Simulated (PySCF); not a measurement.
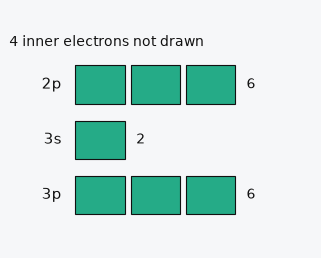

Figure 1. The outer shells of the nominal configuration: a box for each of the 2l + 1 orbitals, shaded by the share of the shell that is filled, with the electron count at the right.

Run report: Ca²⁺, atomic calculation

Ca²⁺, configuration 1s2 2s2 2p6 3s2 3p6, multiplicity 1. Computed at this level: unrestricted HF, x2c-SVPall, spin-free X2C-1e, Gaussian nucleus (PySCF).

**Key numbers**

| quantity | value |
| --- | --- |
| outcome | converged |
| total energy | −678.915270 hartree |
| SCF iterations | 15 |
| hardware | 1 thread of Arm Neoverse V1, 23 GiB of memory available, shared host |

**Remarks**

Caveats: level shift left on, which raises the virtual orbital energies.

**Input file**
```python
from pyscf import gto, scf, dft, mp, cc
import basis_set_exchange as bse
mol = gto.M(atom="Ca 0 0 0", charge=2, spin=0, symmetry="D2h",
            basis=gto.basis.parse(bse.get_basis("x2c-SVPall", elements=["Ca"], fmt="nwchem", header=False)),
            nucmod="G")
mf = scf.UHF(mol).sfx2c1e()
mf.irrep_nelec = {'Ag': (3, 3), 'B1u': (2, 2), 'B2u': (2, 2), 'B3u': (2, 2)}
mf.kernel()
```

The script is an equivalent of what the driver set up; the driver computed the properties (radii, ⟨L²⟩, response) afterwards. It also set what the script leaves out: max_cycle = 50, level_shift = 2.0, guess = sap. It held the occupations shell by shell, which the script's counts by irreducible representation don't always enforce.

Launched within a batch (the task file carries these settings):
```bash
OMP_NUM_THREADS=1 python <driver script> TASK.json OUT
```

**Log (extracts)**
```
damping factor = 0
level_shift factor = 2.0
DIIS = <class 'pyscf.scf.diis.CDIIS'>
diis_start_cycle = 1
diis_space = 10
diis_damp = 0
SCF conv_tol = 1e-09
SCF conv_tol_grad = None
number electrons alpha = 9  beta = 9
irrep_nelec {'Ag': (3, 3), 'B1g': (0, 0), 'B2g': (0, 0), 'B3g': (0, 0), 'B1u': (2, 2), 'B2u': (2, 2), 'B3u': (2, 2)}
alpha HOMO (B3u) = -1.90581419529686  LUMO (Ag) = 1.58078267510799
  HOMO = -1.9058141953  LUMO = 1.58078267511  gap/eV = 94.87513
cycle= 1 E= -678.912693083419  delta_E= -0.00712  |g|= 0.0666  |ddm|= 0.0851
alpha HOMO (B3u) = -1.89577935117274  LUMO (Ag) = 1.58279013511832
  HOMO = -1.89577935117  LUMO = 1.58279013512  gap/eV = 94.65670
cycle= 2 E= -678.914399904701  delta_E= -0.00171  |g|= 0.0365  |ddm|= 0.0396
alpha HOMO (B3u) = -1.885402712198  LUMO (Ag) = 1.58458092068673
  HOMO = -1.8854027122  LUMO = 1.58458092069  gap/eV = 94.42306
cycle= 3 E= -678.914994250044  delta_E= -0.000594  |g|= 0.0202  |ddm|= 0.0228
alpha HOMO (B3u) = -1.88338899330141  LUMO (Ag) = 1.5849345199833
  HOMO = -1.8833889933  LUMO = 1.58493451998  gap/eV = 94.37789
cycle= 4 E= -678.915185101567  delta_E= -0.000191  |g|= 0.0111  |ddm|= 0.0126
alpha HOMO (B3u) = -1.8833900878083  LUMO (Ag) = 1.58496157870868
  HOMO = -1.88339008781  LUMO = 1.58496157871  gap/eV = 94.37866
cycle= 5 E= -678.915243680251  delta_E= -5.86e-05  |g|= 0.00611  |ddm|= 0.00677
alpha HOMO (B3u) = -1.88338401501982  LUMO (Ag) = 1.58496902834875
  HOMO = -1.88338401502  LUMO = 1.58496902835  gap/eV = 94.37869
cycle= 6 E= -678.915261580899  delta_E= -1.79e-05  |g|= 0.00338  |ddm|= 0.00369
alpha HOMO (B3u) = -1.8833863059233  LUMO (Ag) = 1.58496906410615
  HOMO = -1.88338630592  LUMO = 1.58496906411  gap/eV = 94.37876
cycle= 7 E= -678.915267089411  delta_E= -5.51e-06  |g|= 0.00188  |ddm|= 0.00203
alpha HOMO (B3u) = -1.88338528494987  LUMO (Ag) = 1.584969747574
  HOMO = -1.88338528495  LUMO = 1.58496974757  gap/eV = 94.37875
cycle= 8 E= -678.9152687906  delta_E= -1.7e-06  |g|= 0.00104  |ddm|= 0.00112
alpha HOMO (B3u) = -1.88338536097014  LUMO (Ag) = 1.58496979273404
  HOMO = -1.88338536097  LUMO = 1.58496979273  gap/eV = 94.37875
cycle= 9 E= -678.915269317843  delta_E= -5.27e-07  |g|= 0.000581  |ddm|= 0.000623
alpha HOMO (B3u) = -1.8833853226644  LUMO (Ag) = 1.58496982919639
  HOMO = -1.88338532266  LUMO = 1.5849698292  gap/eV = 94.37875
cycle= 10 E= -678.915269481558  delta_E= -1.64e-07  |g|= 0.000324  |ddm|= 0.000346
alpha HOMO (B3u) = -1.8833853100375  LUMO (Ag) = 1.58496983996404
  HOMO = -1.88338531004  LUMO = 1.58496983996  gap/eV = 94.37875
cycle= 11 E= -678.915269532462  delta_E= -5.09e-08  |g|= 0.00018  |ddm|= 0.000193
alpha HOMO (B3u) = -1.88338528045643  LUMO (Ag) = 1.58496985175108
  HOMO = -1.88338528046  LUMO = 1.58496985175  gap/eV = 94.37875
cycle= 12 E= -678.915269548304  delta_E= -1.58e-08  |g|= 0.000101  |ddm|= 0.000107
alpha HOMO (B3u) = -1.88338529594847  LUMO (Ag) = 1.58496984573364
  HOMO = -1.88338529595  LUMO = 1.58496984573  gap/eV = 94.37875
cycle= 13 E= -678.915269553238  delta_E= -4.93e-09  |g|= 5.62e-05  |ddm|= 5.99e-05
alpha HOMO (B3u) = -1.88338531144684  LUMO (Ag) = 1.58496983992118
  HOMO = -1.88338531145  LUMO = 1.58496983992  gap/eV = 94.37875
cycle= 14 E= -678.915269554775  delta_E= -1.54e-09  |g|= 3.14e-05  |ddm|= 3.34e-05
alpha HOMO (B3u) = -1.88338531655665  LUMO (Ag) = 1.58496983795175
  HOMO = -1.88338531656  LUMO = 1.58496983795  gap/eV = 94.37875
cycle= 15 E= -678.915269555254  delta_E= -4.79e-10  |g|= 1.75e-05  |ddm|= 1.87e-05
converged SCF energy = -678.915269555254  <S^2> = 7.1054274e-15  2S+1 = 1
```

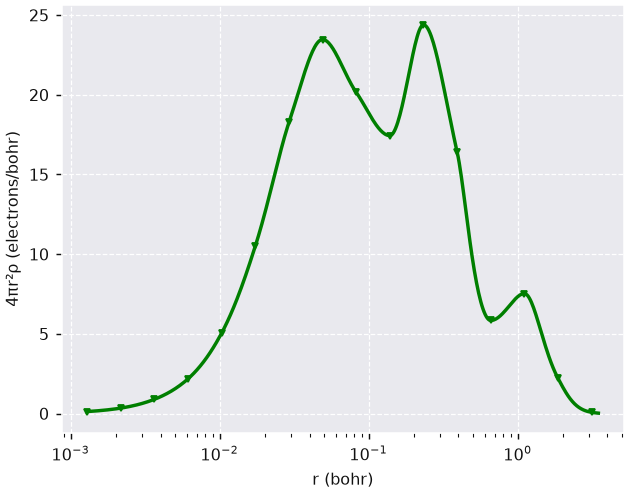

Figure 2. Spherically averaged radial density 4πr²ρ of the mean field; markers are the stored points, which are sparse, and the line is a monotone interpolation between them. The largest stored value is 24.4 electrons/bohr at r = 0.23 bohr. Root-mean-square radii of the shells: 1s 0.0889, 2p 0.362, 2s 0.393, 3s 1.24, 3p 1.37 bohr.

Cost: the PySCF run behind this needed 0.08 s of wall time on one thread of Arm Neoverse V1. The machine was shared with other jobs. Work shared with other runs, such as the integrals, isn't counted.
